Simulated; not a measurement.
**(BaO)2(NaCl)1 [001] superlattice, started as rocksalt type: a soft mode frozen in**

Which phase does (BaO)2(NaCl)1 [001] superlattice, started as rocksalt type fall into along its unstable mode, and how much energy does it gain?

Calculated with an electronic-structure code; DFT PBEsol, scalar-relativistic, plane waves, PAW.

The structure was built from a prototype and need not be the compound's stable phase.

**1. The structure**

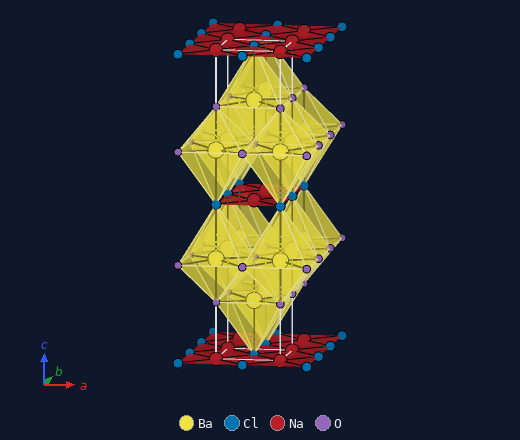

The starting structure, seen slightly off an axis (barium yellow, chlorine blue, sodium red, oxygen purple). 1×2×1 cells are drawn. This picture shows the conventional cell, with its axes. Some periodic images of atoms are drawn too.

**2. Zone-centre response**

The cell comes from relaxations at this level that are not shown. The zone centre is the only wavevector solved here; it holds the modes that light can see, as far as symmetry allows. The response to a homogeneous field gives the Born charges and the dielectric tensor, and its change with displacement the Raman tensors.

Input file input.yaml:

```yaml
crystal:
  lattice:
    - [2.7088263131, 2.7088263131, 0.0]
    - [-2.7088263131, 2.7088263131, 0.0]
    - [2.7088263131, 0.0, 9.1614302761]
  atoms:
    - { symbol: Ba, position: [-0.0093181797, 0.0093181797, 0.0186363593] }
    - { symbol: Ba, position: [0.342651513, 0.657348487, 0.314696974] }
    - { symbol: Cl, position: [0.1666666667, 0.8333333333, 0.6666666667] }
    - { symbol: Na, position: [0.6666666667, 0.3333333333, 0.6666666667] }
    - { symbol: O, position: [0.4832420251, 0.5167579749, 0.0335159497] }
    - { symbol: O, position: [0.8500913082, 0.1499086918, 0.2998173836] }
kpoints:
  mp_grid: { grid: [8, 8, 8] }
hamiltonian:
  xc: pbesol
scf:
  occupations: { method: fixed }
output:
  eigenvalues: true
phonons:
  method: dfpt
  dielectric: true
  rigid_motions: translations
  raman: true
```

Launch:

```bash
dft run input.yaml --threads 8 --pin off --max-ram 14336MiB --backend cpu --events-out ev --progress --plain --runs-dir out
```

Numbers of over 12 decimals in the logs are rounded to 6 here.

The program printed:

```text
Warning: crystal.symmetry: narrowed to the stabiliser of the run's FFT grids — unitary ops 16 → 4. A phonons.method: dfpt run fills in the rows of the dynamical matrix that it does not solve by its symmetry operations, which is exact only for operations that map its FFT grids onto themselves: filled in by any other, the frequencies could depend on the order in which like atoms are typed, or, by more than the grids' own error, on where the crystal sits among the grids' points. Excluded: 12 operations. The run can therefore solve more perturbations, solve them on more k-points, or both, and cost more. [rest of the remark cut]
Engine: dft, aarch64-unknown-linux-gnu
Pseudopotentials: kind: paw
Pseudopotential: Ba, paw, valence charge 10, recommended cutoff 420 eV (normal), Ba.paw
Pseudopotential: Cl, paw, valence charge 7, recommended cutoff 420 eV (normal), Cl.paw
Pseudopotential: Na, paw, valence charge 9, recommended cutoff 420 eV (normal), Na.paw
Pseudopotential: O, paw, valence charge 6, recommended cutoff 420 eV (normal), O.paw
Functional definition: PBEsol
  exchange = pbesol_x
  correlation = pbesol_c
Crystal: 6 atoms, lattice volume = 134.448 Å³
Basis set: ecut = 420 eV, 2643 PW (Γ), exchange–correlation on 54×54×144 points (8 copies of the dense FFT grid, shifted against one another)
Bands: 30, of which v1, the nominal top of the filled ones, is band 24 counted from 1 (23 counted from 0)
Symmetry: 16 space group operations
k-points: 260 of 512 (irreducible under 1 space group operation, time reversal used)
Non-local potential: Ba, projectors of the file, l = 0: 3, l = 1: 2, l = 2: 2, l = 3: 2
Non-local potential: Cl, projectors of the file, l = 0: 2, l = 1: 2, l = 2: 2
Non-local potential: Na, projectors of the file, l = 0: 3, l = 1: 2, l = 2: 1
Non-local potential: O, projectors of the file, l = 0: 2, l = 1: 2, l = 2: 1
PAW form: soft (Blöchl's): semilocal exchange-correlation on the pseudo side does not see the compensation charge
PAW frozen core: Ba, regenerated for the run's functional, and the local potential with it (the file was generated under x = pbe(κ = 0.804, μ = 0.219515), c = pbe(β = 0.066725))
PAW frozen core: Cl, regenerated for the run's functional, and the local potential with it (the file was generated under x = pbe(κ = 0.804, μ = 0.219515), c = pbe(β = 0.066725))
PAW frozen core: Na, regenerated for the run's functional, and the local potential with it (the file was generated under x = pbe(κ = 0.804, μ = 0.219515), c = pbe(β = 0.066725))
PAW frozen core: O, regenerated for the run's functional, and the local potential with it (the file was generated under x = pbe(κ = 0.804, μ = 0.219515), c = pbe(β = 0.066725))
PAW one-centre angular grid: Ba, 194 points (default); XC on 64 Gauss nodes
PAW one-centre angular grid: Cl, 110 points (default); XC on 64 Gauss nodes
PAW one-centre angular grid: Na, 110 points (default); XC on 64 Gauss nodes
PAW one-centre angular grid: O, 110 points (default); XC on 64 Gauss nodes
Initial density: superposition of atomic densities (neutral atoms: chi_scale 0, normalization atom), corrected by the library's trained network
Initial wavefunctions: pseudopotential atomic-orbital guess
Functional: x = pbesol(κ = 0.804, μ = 0.123457), c = pbesol(β = 0.046)
SCF iter   1: F=—  HF=-15392.122172 eV  |F-HF|=—  |Δ(HF+E_count)|=         —  Δρ=1.20e-2  dr2=2.02e-1  ethr=1.77e-3  ⟨swp⟩=4.9  Hψ=32975  notcnv=0  defer=939
preconditioner: auto → Resta (q_TF=auto, 2.298 Å⁻¹)  ε∞=3.7  [insulator: Δε(μ)=1.844 eV  Ē_g=11.747 eV  n_scr=22 (ndim 8)  ℏωp=19.2 eV  f_vac=0.045  ε∞_Penn≈3.7]
SCF iter   2: F=—  HF=-15392.091990 eV  |F-HF|=—  |Δ(HF+E_count)|=   3.02e-2  Δρ=7.19e-3  dr2=6.15e-2  ethr=4.21e-4  ⟨swp⟩=2.1  Hψ=14883  notcnv=0  defer=1002
SCF iter   3: F=—  HF=-15392.080270 eV  |F-HF|=—  |Δ(HF+E_count)|=   1.17e-2  Δρ=1.13e-3  dr2=3.48e-3  ethr=1.28e-4  ⟨swp⟩=2.0  Hψ=10692  notcnv=0  defer=1035
SCF iter   4: F=—  HF=-15392.079583 eV  |F-HF|=—  |Δ(HF+E_count)|=   6.87e-4  Δρ=3.02e-4  dr2=2.77e-4  ethr=7.25e-6  ⟨swp⟩=2.9  Hψ=14472  notcnv=0  defer=1040
SCF iter   5: F=—  HF=-15392.079551 eV  |F-HF|=—  |Δ(HF+E_count)|=   3.22e-5  Δρ=6.98e-5  dr2=1.25e-5  ethr=5.77e-7  ⟨swp⟩=2.2  Hψ=12731  notcnv=0  defer=1040
SCF iter   6: F=—  HF=-15392.079553 eV  |F-HF|=—  |Δ(HF+E_count)|=   2.31e-6  Δρ=2.05e-5  dr2=7.35e-7  ethr=2.60e-8  ⟨swp⟩=2.3  Hψ=13596  notcnv=0  defer=899
SCF iter   7: F=—  HF=-15392.079551 eV  |F-HF|=—  |Δ(HF+E_count)|=   2.21e-6  Δρ=4.40e-6  dr2=3.06e-8  ethr=1.53e-9  ⟨swp⟩=2.0  Hψ=12219  notcnv=0  defer=445
SCF iter   8: F=—  HF=-15392.079551 eV  |F-HF|=—  |Δ(HF+E_count)|=   2.97e-8  Δρ=9.44e-7  dr2=1.10e-9  ethr=6.37e-11  ⟨swp⟩=2.0  Hψ=13430  notcnv=0  defer=445
SCF iter   9: F=—  HF=-15392.079551 eV  |F-HF|=—  |Δ(HF+E_count)|=  4.89e-10  Δρ=3.57e-7  dr2=1.79e-10  ethr=1.00e-12  ⟨swp⟩=15.8  Hψ=60901  notcnv=0
SCF iter  10: F=-15392.079551 eV  HF=-15392.079551 eV  |F-HF|=1.82e-12  |Δ(HF+E_count)|=  1.82e-11  Δρ=1.10e-7  dr2=1.60e-11  ethr=1.00e-12  ⟨swp⟩=6.6  Hψ=38415  notcnv=0
SCF 1 converged in 10 iterations: F = -15392.079551 eV  dr2 = 1.60e-11
  greatest PAW one-centre occupation: 0.999 electrons in one spin orbital (limit 2), on the Na atom at site 3 (counted from 0), in its partial waves of l = 0
NSCF: frozen V_eff on 3 k-points
DFPT response loops at Γ: preconditioner auto → Resta (q_TF=auto, 2.298 Å⁻¹)  ε∞=5.6 (no band partly filled); β = 1.00, the filter's whole step (`scf.mixing.beta` (0.50) is not read by the response loops at its default; to damp them type it under 1.00, their step now; it binds the ground state too); Broyden in place of MSR1
── the response to a field inside a basis, on 8×8×8 k-points: an SCF that follows is theirs, and a resumed run solves both again ──
Bands: 25, of which v1, the nominal top of the filled ones, is band 24 counted from 1 (23 counted from 0)
k-points: 144
Initial density: handed on by an earlier stage of this run
Initial wavefunctions: pseudopotential atomic-orbital guess (no wavefunctions were taken with the density)
Eigensolver: Dense (144 Hₖ)
SCF iter   1: F=—  HF=-15392.055312 eV  |F-HF|=—  |Δ(HF+E_count)|=         —  Δρ=2.54e-4  dr2=2.58e-5  ethr=1.00e-1
preconditioner: auto → Resta (q_TF=auto, 2.298 Å⁻¹)  ε∞=4.4  [insulator: Δε(μ)=2.074 eV  Ē_g=10.490 eV  n_scr=22 (ndim 8)  ℏωp=19.2 eV  f_vac=0.036  ε∞_Penn≈4.4]
SCF iter   2: F=—  HF=-15392.055312 eV  |F-HF|=—  |Δ(HF+E_count)|=   4.24e-7  Δρ=1.14e-4  dr2=1.44e-5  ethr=5.38e-8
SCF iter   3: F=—  HF=-15392.055312 eV  |F-HF|=—  |Δ(HF+E_count)|=   5.29e-7  Δρ=7.08e-5  dr2=2.11e-6  ethr=2.99e-8
[...]
DFPT response loops at Γ: mixed as the last ones told, above
SCF converged after 10 iterations
Free energy (F): -15392.079551 eV
Harris-Foulkes:  -15392.079551 eV  (|F-HF|=1.82e-12)
Internal energy: -15392.079551 eV  (E = F + TS)
E sigma→0 (E₀):  -15392.079551 eV
Fermi energy:    6.664690 eV
--- Per-component energies (eV) ---
  E_band       = -287.799804
  E_kinetic    = 971.759104
  E_local      = -2836.167844  (includes V_loc(G=0)·N_el)
  E_nonlocal   = 358.477728
  E_hartree    = 1016.553785
  E_xc         = -627.914868
  E_vxc        = -634.608011  (∫ρ·V_xc dr)
  E_paw        = -11479.981510  (= ΣΔE_a)
  E_vpaw       = -180.373302  (= ΣTr[D̂ρ^β])
  E_aug_tail   = 0.004829  (compensation charges beyond the density's cutoff)
  E_ewald      = -2795.317344
  E_core_change = 0.506568  (= ΣΔE_core)
  E_smearing   = -0.000000  (= −TS)
  E_closure    = 0.000000  (closes the sum)
  Σ components = -15392.079551   (vs F -15392.079551, Δ=0.00e0)
--- Band table (eV; the first three rows and the last of 260) ---
  k-point 0: bands = [... 20 lower, 6.3461, 6.3461, 6.4344, 6.4344, 8.6032, 9.1781, 10.3800, 11.6505, ... 2 higher]
  k-point 1: bands = [... 20 lower, 6.3461, 6.3461, 6.4345, 6.4345, 8.6869, 9.1722, 10.4027, 11.4029, ... 2 higher]
  k-point 2: bands = [... 20 lower, 6.3460, 6.3460, 6.4349, 6.4349, 8.8931, 9.1587, 10.4598, 11.0862, ... 2 higher]
  k-point 259: bands = [... 20 lower, 6.6170, 6.6263, 6.6636, 6.6647, 9.4952, 10.0312, 10.7446, 10.7706, ... 2 higher]
--- Phonons (Γ-DFPT): 12 representative perturbations + reference, on 260 of 512 k-points (Σ response iterations 42) ---
  ASR residual: 2.150e-4 → 0.000e0 eV/Å²; symmetrization residual: 5.508e-6 eV/Å²
  The last average, over the group as it would stand without the narrowing to the FFT grids, took up to 2.187e-6 eV/Å² of the zone centre's force constants
  ASR residual per site (eV/Å²): 8.55e-6 8.55e-6 7.95e-5 2.15e-4 1.38e-5 1.38e-5
  Γ frequencies (cm⁻¹): -94.92 0.00 0.00 0.00 49.53 49.53 75.11 75.11 137.55 144.15 144.15 151.12 151.12 154.32 216.38 216.38 237.50 310.69
  ε∞ (high-frequency dielectric tensor):
        3.606605     0.000000     0.000000
        0.000000     3.606605     0.000000
        0.000000     0.000000     3.608494
  softest optical mode at Γ: -94.92 cm⁻¹; the repairs (sum rule, projections) moved no ω² at Γ by more than (2.22 cm⁻¹)²
  Born effective charges Z* (e; rows j = field, columns β = displacement):
    site 0:
         2.76697   -0.00000    0.00000
         0.00000    2.76697    0.00000
        -0.00000    0.00000    2.00599
    site 1:
         2.76697   -0.00000   -0.00000
         0.00000    2.76697    0.00000
         0.00000    0.00000    2.00599
    site 2:
        -1.05242    0.00000    0.00000
         0.00000   -1.05242    0.00000
         0.00000    0.00000   -1.52701
    site 3:
         1.12857   -0.00000    0.00000
        -0.00000    1.12857    0.00000
         0.00000    0.00000    1.27989
    site 4:
        -2.80504    0.00000   -0.00000
        -0.00000   -2.80504    0.00000
        -0.00000    0.00000   -1.88243
    site 5:
        -2.80504   -0.00000    0.00000
        -0.00000   -2.80504    0.00000
         0.00000    0.00000   -1.88243
  Z* charge neutrality: 6.454e-3 e pre-enforcement
  solved inside a basis spanned on kpoints, on 8×8×8 k-points transformed towards the longest dipole: ε∞ is read to err by 1.2e-2, Z* by 1.2e-2 e (field_mesh: kpoints solves on kpoints); Z* is corrected for what the basis lacks
  Raman tensors (in the event stream and the table raman_tensors.tsv): an entry may err by 1.2e-1 Å², one of the second-order susceptibility by 2.0e-19 pm/V (basis, points and sum rule); their sum over the sites missed zero by 1.776e-15 Å² ahead of its enforcement
  optical modes at Γ without the LO–TO term, one row a degenerate level:
      ω (cm⁻¹)  modes    IR ((D/Å)²/amu)  static Raman (Å⁴/amu)  depolarisation
        -94.92      1             4.5625                 0.0000               —
         49.53      2             0.9114                 0.0000               —
         75.11      2             0.0000                 0.1173           0.750
        137.55      1             0.0000                24.0642           0.009
        144.15      2            49.0055                 0.0000               —
        151.12      2             0.0000                 6.1383           0.750
        154.32      1             2.8908                 0.0000               —
        216.38      2             4.6105                 0.0000               —
        237.50      1             0.0000                65.1803           0.460
        310.69      1             7.2798                 0.0000               —
  optical modes at Γ + LO–TO along q̂ = [1.0000, 0.0000, 0.0000]:
      ω (cm⁻¹)  modes    IR ((D/Å)²/amu)  static Raman (Å⁴/amu)  depolarisation
        -94.92      1             4.5625                 0.0000               —
         49.53      1             0.4557                 0.0000               —
         52.26      1             0.0087                 0.0000               —
         75.11      2             0.0000                 0.1173           0.750
        137.55      1             0.0000                24.0642           0.009
        144.15      1            24.5027                 0.0000               —
        151.12      2             0.0000                 6.1383           0.750
        154.32      1             2.8908                 0.0000               —
        209.91      1             0.1483                 0.0000               —
        216.38      1             2.3052                 0.0000               —
        237.50      1             0.0000                65.1803           0.460
        310.69      1             7.2798                 0.0000               —
        378.39      1            27.1067                 0.0000               —
  optical modes at Γ + LO–TO along q̂ = [0.0000, 1.0000, 0.0000]:
      ω (cm⁻¹)  modes    IR ((D/Å)²/amu)  static Raman (Å⁴/amu)  depolarisation
        -94.92      1             4.5625                 0.0000               —
         49.53      1             0.4557                 0.0000               —
         52.26      1             0.0087                 0.0000               —
         75.11      2             0.0000                 0.1173           0.750
        137.55      1             0.0000                24.0642           0.009
        144.15      1            24.5027                 0.0000               —
        151.12      2             0.0000                 6.1383           0.750
        154.32      1             2.8908                 0.0000               —
        209.91      1             0.1483                 0.0000               —
        216.38      1             2.3052                 0.0000               —
        237.50      1             0.0000                65.1803           0.460
        310.69      1             7.2798                 0.0000               —
        378.39      1            27.1067                 0.0000               —
  optical modes at Γ + LO–TO along q̂ = [0.0000, 0.0000, 1.0000]:
      ω (cm⁻¹)  modes    IR ((D/Å)²/amu)  static Raman (Å⁴/amu)  depolarisation
         38.87      1             1.0815                 0.0000               —
         49.53      2             0.9114                 0.0000               —
         75.11      2             0.0000                 0.1173           0.750
        137.55      1             0.0000                24.0642           0.009
        144.15      2            49.0055                 0.0000               —
        151.12      2             0.0000                 6.1383           0.750
        188.75      1             2.0714                 0.0000               —
        216.38      2             4.6105                 0.0000               —
        237.50      1             0.0000                65.1803           0.460
        372.78      1            11.5802                 0.0000               —
```

Elapsed: 9.3 min, on 8 threads of Arm Neoverse V2, shared host; peak memory 5 GiB.

Reading the cycles: dr2 is the Hartree energy of the density residual (eV), the measure of convergence; HF is the Harris–Foulkes estimate of the energy, which meets the free energy F at convergence.

This step gave:

```yaml
gap_on_the_k_mesh: 1.939 eV
volume_per_atom: 22.41 Å³
sum_rule_residual_before_enforcement: 2.15e-4 eV/Å²
miss_of_the_charge_sum_rule: 0.006454 e
estimated_error_of_the_dielectric_tensor: 0.01219
estimated_error_of_the_born_charges: 0.01206 e
point_group: 4/mmm
highest_optical_mode_at_the_zone_centre_no_lo_to_term: 310.7 cm⁻¹
lowest_optical_zone_centre_mode: -94.92 cm⁻¹
mean_high_frequency_dielectric_constant: 3.607
largest_born_charge_third_of_the_trace: 2.513 e
top_of_the_zone_centre_spectrum_with_the_field: 378.4 cm⁻¹
```

Without the LO-TO term. Patterns of degenerate modes are one choice out of their space. Modes at Γ, with each element's share of the kinetic energy (negative means imaginary):

```csv
mode,frequency (cm⁻¹),symmetry,Ba %,Cl %,Na %,O %
1,-94.9,A2u,2,1,88,9
2,0.0,acoustic,75,10,6,9
3,0.0,acoustic,75,10,6,9
4,0.0,acoustic,75,10,6,9
5,49.5,Eu,17,54,28,0
6,49.5,Eu,17,54,28,0
7,75.1,Eg,99,0,0,1
8,75.1,Eg,99,0,0,1
9,137.6,A1g,96,0,0,4
10,144.2,Eu,7,1,0,91
11,144.2,Eu,7,1,0,91
12,151.1,Eg,1,0,0,99
13,151.1,Eg,1,0,0,99
14,154.3,A2u,14,86,0,0
15,216.4,Eu,0,35,65,0
16,216.4,Eu,0,35,65,0
17,237.5,A1g,4,0,0,96
18,310.7,A2u,9,4,5,81
```

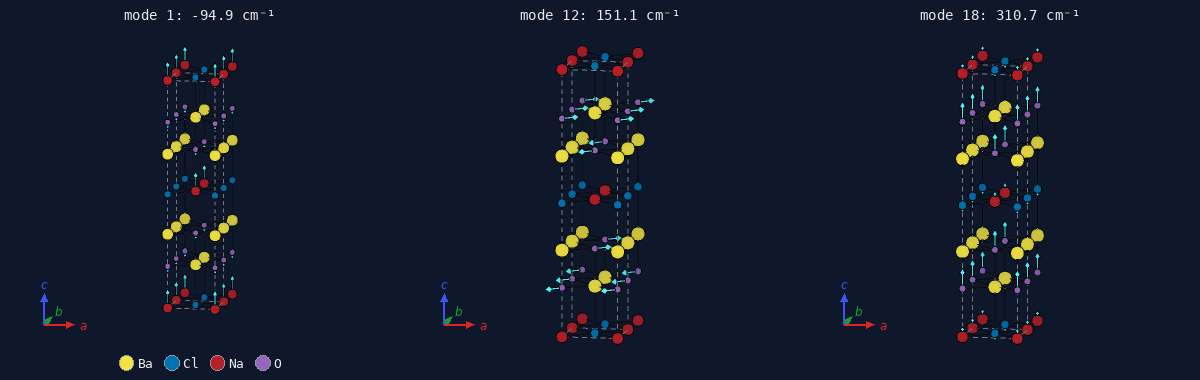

Displacement patterns of modes 1, 12 and 18 at Γ; arrows are exaggerated. 1×2×1 conventional cells are drawn. Some periodic images of atoms are drawn too.

Before it was imposed, the acoustic sum rule was missed by 2.1e-4 eV/Å² and the charge sum rule by 0.0065 e. Small misses are needed for a sound result but don't prove that mesh and cutoff are converged. The lowest optical mode is imaginary, 94.9i cm⁻¹, so the energy falls along it.

**3. The mode frozen in, largest atomic shift 0 Å**

The mode followed lies at Γ with frequency 94.9i cm⁻¹, the softest among the wavevectors solved. At small amplitude the distorted cell has space group no. 107 by a symmetry search on the positions. The undistorted cell that holds it gives the zero of energy on the same k mesh.

Edit input.yaml of step 2 so:

```diff
@@ -6,3 +6,3 @@
   atoms:
-    - { symbol: Ba, position: [-0.0093181797, 0.0093181797, 0.0186363593] }
+    - { symbol: Ba, position: [0.9906818203, 0.0093181797, 0.0186363593] }
     - { symbol: Ba, position: [0.342651513, 0.657348487, 0.314696974] }
@@ -17,9 +17,6 @@
 scf:
-  occupations: { method: fixed }
+  occupations: { method: gaussian, width: 0.02 }
 output:
+  forces: true
+  stress: true
   eigenvalues: true
-phonons:
-  method: dfpt
-  dielectric: true
-  rigid_motions: translations
-  raman: true
```

The program printed:

```text
[...]
Crystal: 6 atoms, lattice volume = 134.448 Å³
Basis set: ecut = 420 eV, 2643 PW (Γ), exchange–correlation on 54×54×128 points (8 copies of the dense FFT grid, shifted against one another)
Bands: 30, of which v1, the nominal top of the filled ones, is band 24 counted from 1 (23 counted from 0)
Symmetry: 16 space group operations
[...]
k-points: 59 of 512
[...]
P = ⅓ Tr σ = 0.0033 GPa (0.033 kbar)
--- Band table (eV; the first three rows and the last of 59) ---
  k-point 0: bands = [... 20 lower, 6.3461, 6.3461, 6.4344, 6.4344, 8.6032, 9.1781, 10.3800, 11.6506]
  k-point 1: bands = [... 20 lower, 6.3461, 6.3461, 6.4346, 6.4346, 8.6869, 9.1723, 10.4027, 11.4030]
  k-point 2: bands = [... 20 lower, 6.3461, 6.3461, 6.4349, 6.4349, 8.8931, 9.1587, 10.4599, 11.0862]
  k-point 58: bands = [... 20 lower, 6.6217, 6.6217, 6.6643, 6.6643, 9.6879, 9.6879, 10.7612, 11.4220]
[key lines of the parts left out:]
SCF converged after 7 iterations
Free energy (F): -15392.079551 eV
Fermi energy:    7.634117 eV
```

It took 2.2 s on 8 threads; peak memory 0.64 GiB; 13 s of CPU time.

This step gave:

| Item | Value |
| --- | --- |
| pressure | 0.003308 GPa |
| gap on the k-mesh | 1.938 eV |
| energy from the undistorted cell | 0 meV/atom |

At this level the gap is 1.94 eV on the k-mesh of the self-consistent run, which can miss the band edges.

(Continued in part 2 of 3.)

[Logs are printed without paths, hosts, clocks, repeated set-up lines and the standing remarks that a program may print on its own settings, such as how far it seeks lower states.]

[Hosts, paths, dates, database ids (printed as entryN), source tags and the programs' standing remarks are cut or masked in the printed files.]
